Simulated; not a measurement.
Input of the run:

```
crystal:
  lattice:
    - [6.652649, 0.0, 0.0]
    - [0.0, 6.652649, 0.0]
    - [0.0, 0.0, 6.652649]
  atoms:
    - { symbol: Pt, position: [0.0, 0.0, 0.0] }
    - { symbol: Pt, position: [0.5, 0.0, 0.5] }
    - { symbol: Pt, position: [0.5, 0.5, 0.0] }
    - { symbol: Pt, position: [0.0, 0.5, 0.5] }
    - { symbol: Tl, position: [0.371, 0.371, 0.371] }
    - { symbol: Tl, position: [0.129, 0.629, 0.871] }
    - { symbol: Tl, position: [0.871, 0.129, 0.629] }
    - { symbol: Tl, position: [0.629, 0.871, 0.129] }
    - { symbol: Tl, position: [0.629, 0.629, 0.629] }
    - { symbol: Tl, position: [0.871, 0.371, 0.129] }
    - { symbol: Tl, position: [0.129, 0.871, 0.371] }
    - { symbol: Tl, position: [0.371, 0.129, 0.871] }
  symmetry: { tolerance: 0.0003 }
kpoints:
  mp_grid: { grid: [5, 5, 5], shift: [0, 0, 0] }
  band_path:
    path:
      - [0.0, 0.0, 0.0]
      - [0.0, 0.5, 0.0]
      - [0.5, 0.5, 0.0]
      - [0.0, 0.0, 0.0]
      - [0.5, 0.5, 0.5]
      - [0.0, 0.5, 0.0]
    npoints: 10
magnetization:
  spin_polarized: false
scf:
  occupations: { method: fermi_dirac, width: 0.06 }
  lower_state_search: "off"
  max_iter: 200
hamiltonian:
  pseudopotentials: { kind: paw }
  xc: r2scan
basis:
  ecutwfc: 500
  fft_grid_basis: typed
output:
  forces: true
  stress: true
  eigenvalues: true
  bader: true
  populations: true
  elf: true
  write_potential: true
  volumetric_format: npy
  dos:
    e_range: [-12, 8]
    de: 0.05
    projected: { site_lists: { Pt: [Pt], Tl: [Tl] } }
checkpoint:
  read: saved_state
```

What does the calculation give for the electronic structure? The path is Γ–X–M–Γ–R–X.

A metal: 8 bands cross the Fermi level along this path. The density of states at the Fermi level is about 3.4 per eV and cell (mean within 0.25 eV), or 0.28 per atom. By projected weight, the states within 0.3 eV of the Fermi level are Tl 6p (60 %), Pt 5d (20 %) and Tl 6s (15 %).

The structure was built from a prototype or by substitution, so it need not be a known phase. The atoms aren't at rest in this cell (largest force 0.6 eV/Å), so the relaxed material can differ. Spin-orbit coupling is left out, which matters for Tl and Pt.

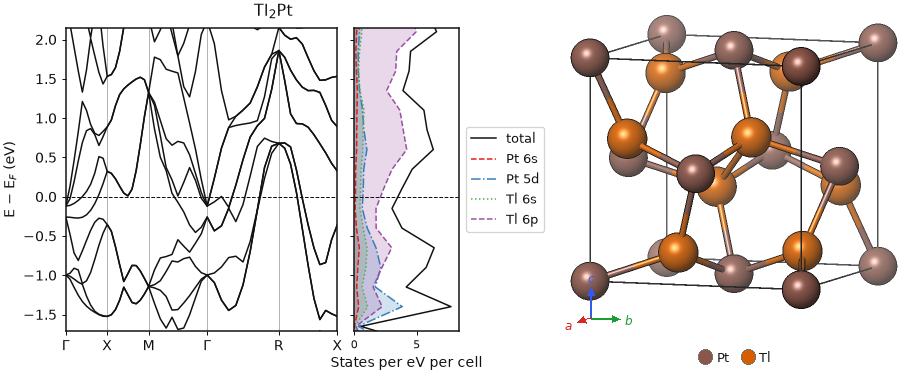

Band structure and density of states, beside the structure. Energies are counted from the Fermi level. The partial curves are projected on Löwdin-orthogonalised atomic shells.

Timing: the run behind this (12 atoms in its input) took 2.6 min (wall time) on one thread (processor not recorded). The program was a development build.
